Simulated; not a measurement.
```sh
dft run in.yaml --threads 2 --pin off --events-out ev --progress --plain --max-ram 4352MiB
```

```yaml
crystal:
  periodic: [false, false, false]
  atoms:
    - {symbol: F, position_ang: [0.904374, 0.404656, 1.843366]}
    - {symbol: Al, position_ang: [0.721878, -0.655624, 0.537961]}
    - {symbol: F, position_ang: [-1.410681, 1.897878, -1.301765]}
    - {symbol: Si, position_ang: [1.186023, -2.957780, 0.307228]}
    - {symbol: H, position_ang: [-0.797421, 1.219522, -1.016941]}
    - {symbol: H, position_ang: [0.139536, 0.219431, -0.728171]}
basis:
  gaussian: {orbitals: "def2-TZVPPD.json"}
total_charge: -1
hamiltonian: {xc: pbe, dispersion: d4}
```

Work out the structure from the coordinates.

It has 6 atoms: 1 aluminium, 2 fluorine, 2 hydrogen and 1 silicon (AlF₂H₂Si⁻). Judged by distances it falls into 2 fragments: AlFHSi, HF. This geometry has C1 symmetry. Coordination: 1 Al trigonal planar.

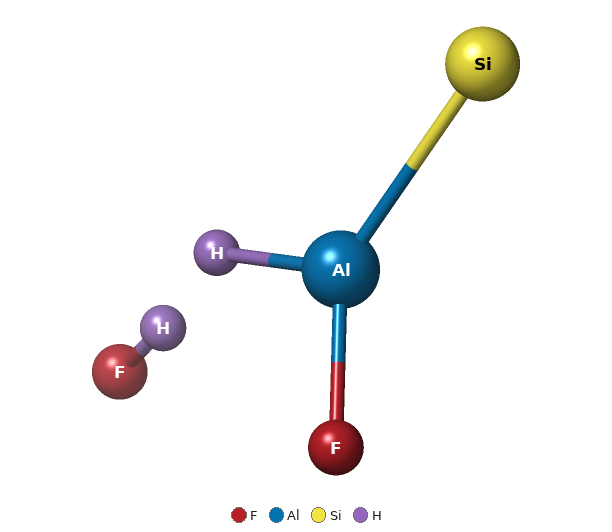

Cost: the PBE-D4/def2-TZVPPD run behind this (6 atoms in its input) needed 4 s of wall time on 2 threads of Arm Neoverse V1. The host was shared, so the time is rough. The program was a development build.
